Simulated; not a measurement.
**Molecular dynamics of AlNH3Cl3 (part 4 of 4)**

The same run, continued: AlNH3Cl3; UKS PBE/6-31G. It belongs to a series of runs on one base structure; here: dynamics from the start.

Geometry of the input (Å):
```
Al -0.9026  0.4974  -0.5775
N  0.4518  -0.9452  0.4702
Cl -0.8263  0.1396  -2.5598
Cl -2.3580  1.0330  0.7113
H  1.1087  0.2169  0.4939
Cl 1.1906  1.9135  0.0465
H  0.3038  -1.2371  1.4258
H  1.0321  -1.6179  -0.0103
```

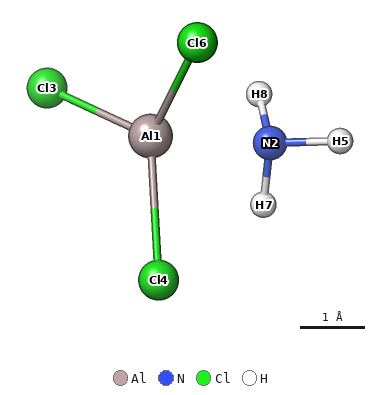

The geometry at step 127 of the log (ball-and-stick view, seen at a tilt; atoms are numbered from 1 in the order of the input).

### Trajectory as extended XYZ, continued
```
8
Properties=species:S:1:pos:R:3:forces:R:3 step=102 time_fs=51.0 energy=-45684.18815 temperature=1533.7
Al   -0.3974    0.7108   -0.4311   -3.8148  -2.8902  -0.7468
N     0.2010   -1.2538    0.5825   -2.6543   1.7781  -4.7594
Cl   -0.8226    0.1089   -2.7540    0.3523   0.3162   1.8006
Cl   -2.5545    1.0110    0.8663    1.8398  -0.3692  -1.0011
H     0.6855   -1.1365    1.3574    3.7032   1.2137   5.0415
Cl    1.1492    1.9795   -0.0775    2.2842   1.8836   0.5721
H    -0.7039   -1.5228    0.8600   -2.0473  -1.0315   0.0998
H     0.6611   -1.8670   -0.0504    0.3370  -0.9008  -1.0067
8
Properties=species:S:1:pos:R:3:forces:R:3 step=105 time_fs=52.5 energy=-45684.60829 temperature=2071.1
Al   -0.4117    0.7172   -0.4421   -3.3647  -2.7253  -0.4298
N     0.1893   -1.2584    0.5843   -0.6597   0.4907   0.4669
Cl   -0.8198    0.1088   -2.7436    0.3140   0.2966   1.6989
Cl   -2.5468    1.0058    0.8639    1.7731  -0.3458  -1.0130
H     0.7751   -1.1897    1.4785   -0.9473   0.1533  -1.3592
Cl    1.1547    1.9866   -0.0791    1.9819   1.6358   0.4972
H    -0.7911   -1.5929    0.8112    1.0972   0.1777  -0.0401
H     0.6443   -1.9157   -0.0781   -0.1945   0.3169   0.1792
8
Properties=species:S:1:pos:R:3:forces:R:3 step=108 time_fs=54.0 energy=-45684.11456 temperature=1448.7
Al   -0.4287    0.7215   -0.4534   -2.8729  -2.4629  -0.1225
N     0.1764   -1.2623    0.5863   -0.2260  -0.9250   1.3647
Cl   -0.8169    0.1089   -2.7321    0.2719   0.2684   1.5788
Cl   -2.5381    1.0003    0.8609    1.6997  -0.3204  -1.0212
H     0.8497   -1.2380    1.5783   -2.6549   0.0204  -3.4238
Cl    1.1614    1.9947   -0.0804    1.6146   1.3327   0.4084
H    -0.8577   -1.6599    0.7622    2.5739   0.9317   0.2326
H     0.6238   -1.9582   -0.1026   -0.4065   1.1552   0.9828
8
Properties=species:S:1:pos:R:3:forces:R:3 step=110 time_fs=55.0 energy=-45683.93061 temperature=1213.9
Al   -0.4413    0.7232   -0.4611   -2.5343  -2.2428   0.0715
N     0.1675   -1.2656    0.5888   -0.1463  -1.4384   1.2135
Cl   -0.8148    0.1090   -2.7239    0.2425   0.2455   1.4886
Cl   -2.5317    0.9966    0.8585    1.6486  -0.3015  -1.0229
H     0.8696   -1.2699    1.6062   -2.9666   0.0920  -3.6857
Cl    1.1664    2.0006   -0.0812    1.3485   1.1129   0.3446
H    -0.8732   -1.6945    0.7320    2.7228   1.1689   0.4859
H     0.6056   -1.9739   -0.1083   -0.3152   1.3634   1.1045
8
Properties=species:S:1:pos:R:3:forces:R:3 step=113 time_fs=56.5 energy=-45684.20038 temperature=1558.8
Al   -0.4619    0.7244   -0.4725   -2.0173  -1.8782   0.3534
N     0.1541   -1.2723    0.5940    0.1273  -1.4782   0.9249
Cl   -0.8116    0.1094   -2.7109    0.1964   0.2058   1.3349
Cl   -2.5213    0.9908    0.8545    1.5656  -0.2713  -1.0165
H     0.8464   -1.3156    1.5824   -2.8930   0.3110  -3.3812
Cl    1.1746    2.0099   -0.0822    0.9386   0.7768   0.2462
H    -0.8490   -1.7253    0.6961    1.9547   1.1624   0.8724
H     0.5735   -1.9733   -0.0979    0.1278   1.1717   0.6659
8
Properties=species:S:1:pos:R:3:forces:R:3 step=116 time_fs=58.0 energy=-45684.76059 temperature=2268.7
Al   -0.4841    0.7240   -0.4836   -1.5016  -1.4988   0.6316
N     0.1409   -1.2813    0.6006    0.4109  -0.3851  -0.2112
Cl   -0.8083    0.1099   -2.6971    0.1487   0.1588   1.1566
Cl   -2.5099    0.9849    0.8498    1.4698  -0.2423  -0.9961
H     0.7626   -1.3545    1.4882   -1.6015   0.5876  -1.4404
Cl    1.1834    2.0198   -0.0830    0.5356   0.4505   0.1489
H    -0.7851   -1.7322    0.6788   -0.2898   0.4875   1.1728
H     0.5446   -1.9484   -0.0743    0.8280   0.4417  -0.4620
8
Properties=species:S:1:pos:R:3:forces:R:3 step=119 time_fs=59.5 energy=-45684.51353 temperature=1952.2
Al   -0.5075    0.7224   -0.4942   -0.9978  -1.1305   0.9167
N     0.1281   -1.2906    0.6063   -1.4698   1.7403  -5.4819
Cl   -0.8049    0.1105   -2.6825    0.1009   0.1021   0.9512
Cl   -2.4976    0.9788    0.8445    1.3531  -0.2152  -0.9594
H     0.6499   -1.3814    1.3706    2.8636   0.4210   4.9287
Cl    1.1925    2.0299   -0.0837    0.1571   0.1494   0.0562
H    -0.7292   -1.7297    0.6864   -3.3317  -0.7665   1.1845
H     0.5333   -1.9141   -0.0607    1.3246  -0.3007  -1.5962
8
Properties=species:S:1:pos:R:3:forces:R:3 step=122 time_fs=61.0 energy=-45684.40333 temperature=1823.1
Al   -0.5317    0.7199   -0.5040   -0.5026  -0.8236   1.2165
N     0.1130   -1.2975    0.6038   -2.8793   1.9837  -7.5223
Cl   -0.8014    0.1111   -2.6674    0.0520   0.0378   0.7122
Cl   -2.4845    0.9726    0.8386    1.2044  -0.1838  -0.9009
H     0.5953   -1.3997    1.3544    4.5028   0.2306   7.2116
Cl    1.2017    2.0401   -0.0843   -0.1805  -0.1107  -0.0272
H    -0.7395   -1.7416    0.7187   -3.1899  -0.8489   0.7172
H     0.5490   -1.8848   -0.0793    0.9931  -0.2850  -1.4071
8
Properties=species:S:1:pos:R:3:forces:R:3 step=125 time_fs=62.5 energy=-45685.08684 temperature=2683.2
Al   -0.5563    0.7167   -0.5129   -0.0186  -0.5869   1.5173
N     0.0939   -1.3016    0.5909   -0.5008  -0.1932  -0.5825
Cl   -0.7979    0.1118   -2.6519    0.0030  -0.0319   0.4383
Cl   -2.4706    0.9663    0.8322    1.0207  -0.1460  -0.8162
H     0.6259   -1.4113    1.4744    0.0126   0.8598  -0.2679
Cl    1.2108    2.0502   -0.0850   -0.4711  -0.3266  -0.0984
H    -0.8132   -1.7697    0.7658   -0.0726   0.2613  -0.1324
H     0.5851   -1.8610   -0.1261    0.0267   0.1633  -0.0581
8
Properties=species:S:1:pos:R:3:forces:R:3 step=127 time_fs=63.5 energy=-45684.83524 temperature=2371.2
Al   -0.5728    0.7143   -0.5182    0.2952  -0.4452   1.7073
N     0.0806   -1.3043    0.5811   -0.0454  -0.9236   1.6550
Cl   -0.7956    0.1123   -2.6413   -0.0280  -0.0826   0.2420
Cl   -2.4610    0.9621    0.8277    0.8820  -0.1195  -0.7458
H     0.6533   -1.4096    1.5626   -1.4043   0.8993  -2.8726
Cl    1.2168    2.0569   -0.0855   -0.6411  -0.4507  -0.1394
H    -0.8680   -1.7870    0.7968    1.5351   0.7693  -0.6473
H     0.6109   -1.8439   -0.1601   -0.5935   0.3530   0.8008
8
Properties=species:S:1:pos:R:3:forces:R:3 step=130 time_fs=65.0 energy=-45684.30094 temperature=1691.0
Al   -0.5972    0.7104   -0.5249    0.7495  -0.2511   1.9569
N     0.0604   -1.3095    0.5685    0.0919  -0.9320   2.6720
Cl   -0.7921    0.1129   -2.6254   -0.0707  -0.1621  -0.0647
Cl   -2.4462    0.9556    0.8204    0.6520  -0.0757  -0.6181
H     0.6683   -1.3914    1.6415   -1.9618   0.7397  -4.0887
Cl    1.2253    2.0667   -0.0863   -0.8625  -0.6119  -0.1898
H    -0.9206   -1.7989    0.8307    2.5437   0.9681  -1.1338
H     0.6378   -1.8119   -0.1953   -1.1421   0.3251   1.4662
8
Properties=species:S:1:pos:R:3:forces:R:3 step=133 time_fs=66.5 energy=-45684.33241 temperature=1730.6
Al   -0.6211    0.7064   -0.5300    1.1816  -0.0797   2.1441
N     0.0405   -1.3161    0.5600    0.3882  -0.1911   2.9867
Cl   -0.7886    0.1134   -2.6096   -0.1082  -0.2408  -0.3770
Cl   -2.4310    0.9491    0.8128    0.3955  -0.0228  -0.4616
H     0.6420   -1.3573    1.6341   -1.8830   0.5978  -4.1179
Cl    1.2333    2.0760   -0.0873   -1.0458  -0.7473  -0.2258
H    -0.9205   -1.7906    0.8408    2.2163   0.6756  -1.2694
H     0.6409   -1.7734   -0.2002   -1.1445   0.0082   1.3210
8
Properties=species:S:1:pos:R:3:forces:R:3 step=136 time_fs=68.0 energy=-45684.82532 temperature=2355.9
Al   -0.6440    0.7022   -0.5335    1.5857   0.0760   2.2414
N     0.0212   -1.3229    0.5561    1.0266   1.3043   2.4007
Cl   -0.7852    0.1137   -2.5939   -0.1392  -0.3147  -0.6828
Cl   -2.4155    0.9426    0.8050    0.1123   0.0394  -0.2737
H     0.5761   -1.3101    1.5398   -1.1278   0.5453  -2.8633
Cl    1.2407    2.0850   -0.0883   -1.1957  -0.8631  -0.2471
H    -0.8752   -1.7688    0.8242    0.2894  -0.2603  -0.9296
H     0.6204   -1.7351   -0.1779   -0.5514  -0.5270   0.3544
8
Properties=species:S:1:pos:R:3:forces:R:3 step=139 time_fs=69.5 energy=-45684.78332 temperature=2293.9
Al   -0.6656    0.6982   -0.5351    1.9647   0.2115   2.2340
N     0.0033   -1.3276    0.5554    0.4427   3.0103  -2.0824
Cl   -0.7819    0.1139   -2.5787   -0.1627  -0.3823  -0.9729
Cl   -2.4000    0.9361    0.7969   -0.1999   0.1063  -0.0504
H     0.4893   -1.2506    1.3901    1.7845   0.9491   2.3195
Cl    1.2473    2.0934   -0.0896   -1.3177  -0.9640  -0.2554
H    -0.8264   -1.7538    0.7886   -2.9392  -1.8113  -0.1199
H     0.5887   -1.7082   -0.1490    0.4276  -1.1195  -1.0726
8
Properties=species:S:1:pos:R:3:forces:R:3 step=142 time_fs=71.0 energy=-45684.27386 temperature=1665.6
Al   -0.6856    0.6943   -0.5349    2.3457   0.2773   2.1445
N    -0.0143   -1.3280    0.5512   -2.8688   2.0530  -7.2429
Cl   -0.7787    0.1139   -2.5641   -0.1809  -0.4395  -1.2497
Cl   -2.3846    0.9297    0.7888   -0.5531   0.1814   0.2139
H     0.4432   -1.1685    1.2942    4.7942   2.1273   7.7344
Cl    1.2532    2.1012   -0.0909   -1.4122  -1.0443  -0.2532
H    -0.8353   -1.7753    0.7494   -3.0315  -1.8778   0.2297
H     0.5653   -1.7047   -0.1415    0.9067  -1.2774  -1.5768
8
Properties=species:S:1:pos:R:3:forces:R:3 step=144 time_fs=72.0 energy=-45684.75479 temperature=2255.2
Al   -0.6979    0.6918   -0.5339    2.6158   0.2508   2.0586
N    -0.0281   -1.3264    0.5428   -1.9862   1.5750  -3.6936
Cl   -0.7766    0.1137   -2.5548   -0.1912  -0.4682  -1.4279
Cl   -2.3745    0.9255    0.7835   -0.8159   0.2410   0.4143
H     0.4644   -1.0910    1.3133    2.0985   1.1616   3.7000
Cl    1.2566    2.1060   -0.0919   -1.4583  -1.0828  -0.2455
H    -0.8778   -1.8122    0.7257   -0.9056  -0.7175   0.1689
H     0.5600   -1.7175   -0.1547    0.6430  -0.9598  -0.9750
8
Properties=species:S:1:pos:R:3:forces:R:3 step=147 time_fs=73.5 energy=-45684.68512 temperature=2174.5
Al   -0.7146    0.6882   -0.5309    3.0462   0.1434   1.8981
N    -0.0510   -1.3218    0.5262    0.0220   1.5969   0.4456
Cl   -0.7736    0.1132   -2.5415   -0.2022  -0.5011  -1.6692
Cl   -2.3598    0.9193    0.7758   -1.2403   0.3399   0.7420
H     0.5250   -0.9598    1.3954   -1.6524  -1.2458  -1.8663
Cl    1.2610    2.1127   -0.0936   -1.5082  -1.1256  -0.2258
H    -0.9522   -1.8768    0.6932    1.7102   0.9063   0.1823
H     0.5616   -1.7520   -0.1887   -0.1753  -0.1141   0.4934
8
Properties=species:S:1:pos:R:3:forces:R:3 step=150 time_fs=75.0 energy=-45683.99916 temperature=1301.7
Al   -0.7289    0.6847   -0.5264    3.4782   0.0352   1.6618
N    -0.0739   -1.3148    0.5098    0.6932   1.2954   0.7563
Cl   -0.7707    0.1123   -2.5293   -0.2073  -0.5237  -1.8606
Cl   -2.3458    0.9133    0.7685   -1.6806   0.4406   1.0909
H     0.5548   -0.8529    1.4443   -2.5590  -2.2940  -3.2012
Cl    1.2644    2.1188   -0.0953   -1.5448  -1.1622  -0.2001
H    -0.9927   -1.9235    0.6649    2.5257   1.6214   0.3376
H     0.5599   -1.7892   -0.2131   -0.7054   0.5873   1.4154
```

### Key numbers

```csv
quantity,value
outcome,finished
mean temperature over the second half,1756 K
trajectory,"150 steps, 75 fs"
ensemble,nve
temperature in the input,600.0 K
time step,0.5 fs
potential energy (last step),−45683.9992 eV
mean-field energy (last step),−45683.9992 eV
largest force (length of the vector) (last step),4.697 eV/Å
wall time,14 min
peak memory,0.14 GiB
```

So short a trajectory is not equilibrated.

Hardware used: one thread of Arm Neoverse V1. The host was shared, and the program was a development build.
